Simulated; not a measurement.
```yaml
atoms:
  - { symbol: Si, position_ang: [-1.2670, 0.3222, 0.8646] }
  - { symbol: F, position_ang: [-0.4432, 1.6927, 0.8511] }
  - { symbol: O, position_ang: [-0.8221, -0.6391, -0.3633] }
  - { symbol: C, position_ang: [0.4102, -1.3223, -0.4617] }
  - { symbol: H, position_ang: [-2.6913, 0.6451, 0.6620] }
  - { symbol: H, position_ang: [-0.9662, -0.3189, 2.1680] }
  - { symbol: H, position_ang: [1.5081, 2.0983, -0.8686] }
  - { symbol: H, position_ang: [2.0676, 2.0549, -1.3616] }
  - { symbol: H, position_ang: [0.2737, -2.1811, -1.1202] }
  - { symbol: H, position_ang: [0.7521, -1.6820, 0.5155] }
  - { symbol: H, position_ang: [1.1780, -0.6697, -0.8856] }
```

The reactant side of a reaction path; geometry: PBE0-D4/def2-TZVP.

Computed with RKS PBE0-D4/def2-TZVPP.

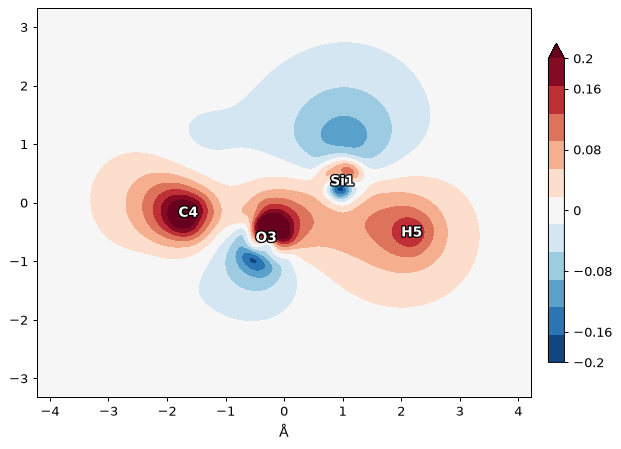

CH$_{5}$FOSi···H$_{2}$. The HOMO on the plane of atoms O3, Si1 and H5 (values in Å⁻³ᐟ²; the overall sign is arbitrary).

### Where does this orbital lie, and at what energy?

Its weight (Hirshfeld) is mainly on O3 (about 50 %), C4 (about 15 %), Si1 (about 10 %), H11 (about 5 %) and H6 (about 5 %). Its energy is −8.81 eV.

Run time: the PBE0-D4/def2-TZVPP run behind this (11 atoms in its input) took 1.9 s of wall time on 4 threads of Arm Neoverse V1. The command was `dft run in.yaml --threads 4 --pin off --events-out ev --progress --plain --max-ram 9574MiB`. The host was shared with other jobs. The program was a development build.
